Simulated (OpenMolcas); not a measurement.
**[CH3]+ (SMILES [CH3+]) at HF/LANL2DZ**

Aim: the energy along one coordinate of [CH3]+. 

The calculation is run with OpenMolcas 26.06.

**1. Starting point**

[CH3]+: 4 atoms, total charge +1, spin state singlet. SMILES: `[CH3+]`. The coordinates come from a GFN2-xTB relaxation.

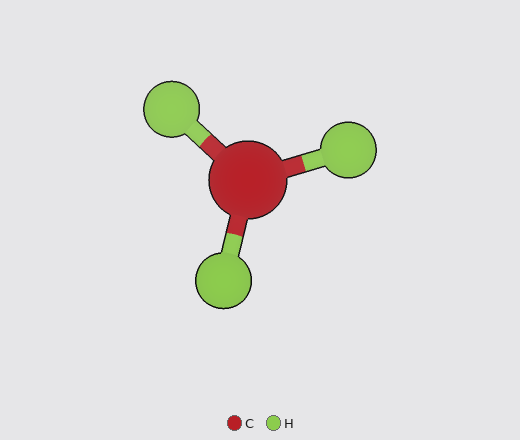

The structure, seen from a chosen angle (carbon red, hydrogen green).

**2. The energy along one coordinate at HF/LANL2DZ**

File run.inp:

```
>>> EXPORT MOLCAS_PRINT=2
>>> ForEach K in (1, 2, 3, 4, 5, 6, 7)
&GATEWAY
Coord=$CurrDir/point$K.xyz
Basis=LANL2DZ
Group=NoSym
&SEWARD
&SCF
Charge=1
Thresholds=1e-07 0.0001 0.0001 0.001
PrOrbitals=0
>>> EndDo
```

Command:

```
$ export MOLCAS_MEM=1860
$ pymolcas run.inp > run.log
```

The program printed:

```text
--- Start Module: gateway ---

                                              &GATEWAY

                       available to each process: 1.9 GB of memory, 1 thread

++    Symmetry information:
      ---------------------

                    Character Table for C1

                             E
                    a        1  x, y, xy, Rz, z, xz, Ry, yz, Rx, I
--

++    Basis set information:
      ----------------------

      Basis set label: C.LANL2DZ.........

      Electronic valence basis set:
      ------------------
      Associated Effective Charge   6.000000 au
      Associated Actual Charge      6.000000 au
      Nuclear Model: Point charge

      Shell  nPrim  nBasis  Cartesian Spherical Contaminant
         s       9       3        X
         p       5       2        X

      Basis set label: H.LANL2DZ.........

      Electronic valence basis set:
      ------------------
      Associated Effective Charge   1.000000 au
      Associated Actual Charge      1.000000 au
      Nuclear Model: Point charge

      Shell  nPrim  nBasis  Cartesian Spherical Contaminant
         s       4       2        X
--

++    Molecular structure info:
      -------------------------

[... 134 lines left out ...]
                                   SCF        iterations: Energy and convergence statistics
[... 214 lines left out ...]
      Nuclear repulsion energy =    9.81414359
[... 56 lines left out ...]
 *                                                       Final Results                                                       *
[... 243 lines left out ...]
       Convergence after   5 Iterations
[... 237 lines left out ...]
++ Convergence information
[... 52 lines left out ...]
      Dipole Moment (debye):
[... 210 lines left out ...]
 *                                             SCF/KS-DFT Program, Final results                                             *
[... 234 lines left out ...]
                                   SCF        iterations: Energy and convergence statistics
[... 206 lines left out ...]
      Nuclear repulsion energy =    8.93483675
[... 57 lines left out ...]
 *                                                       Final Results                                                       *
[... 13 lines left out ...]
      No orbitals printed

++    Molecular charges:
      ------------------

      Mulliken charges per centre
      ---------------------------

                C1      H2      H3      H4
      Total    5.9987  0.6501  0.6757  0.6755

      N-E      0.0013  0.3499  0.3243  0.3245

      Total electronic charge=    8.000000

      Total            charge=    1.000000
--

++    Molecular properties:
      ---------------------

      Charge (e):
                      =    1.0000
      Dipole Moment (debye):
      Origin of the operator (angstrom)=   -0.0503   -0.1131   -0.1646
                   X=  5.5844E-02               Y=  1.2832E-01               Z=  1.8581E-01           Total=  2.3262E-01
      Center of Charge (angstrom)
                     X=   -0.03871339               Y=   -0.08637231               Z=   -0.12587067
      Quadrupole Moment (debye*angstrom):
      Origin of the operator (angstrom)=   -0.0503   -0.1131   -0.1646
                  XX= -4.5054E+00              XY= -1.2065E-01              XZ=  4.0013E-01              YY= -4.6731E+00
                  YZ=  8.7694E-01              ZZ= -4.1761E+00
      In traceless form (debye*angstrom)
                  XX= -8.0784E-02              XY= -1.8098E-01              XZ=  6.0019E-01              YY= -3.3235E-01
                  YZ=  1.3154E+00              ZZ=  4.1313E-01
--

--- Stop Module: scf /rc=_RC_ALL_IS_WELL_ ---

>>> END FOREACH

.##################.
.# Happy landing! #.
.##################.

    Timing: Wall=8.07 User=5.79 System=1.95
```

Wall time 8.4 s (1 thread of Arm Neoverse V2, shared host); peak memory 0.37 GiB.

The scan, from its lowest point:

| H2–C1 (Å) | energy (kJ/mol) |
| --- | --- |
| 0.938 | 50.0 |
| 0.993 | 16.1 |
| 1.048 | 1.1 |
| 1.103 | 0.0 |
| 1.159 | 9.3 |
| 1.214 | 25.8 |
| 1.324 | 72.7 |

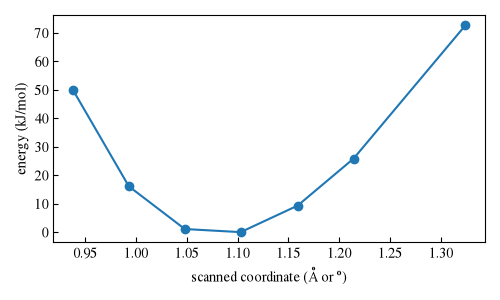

Energy along the scan.

**3. Summary of results**

Level: HF/LANL2DZ.

| quantity | value |
| --- | --- |
| lowest energy of the scan | -39.21918 Eh |
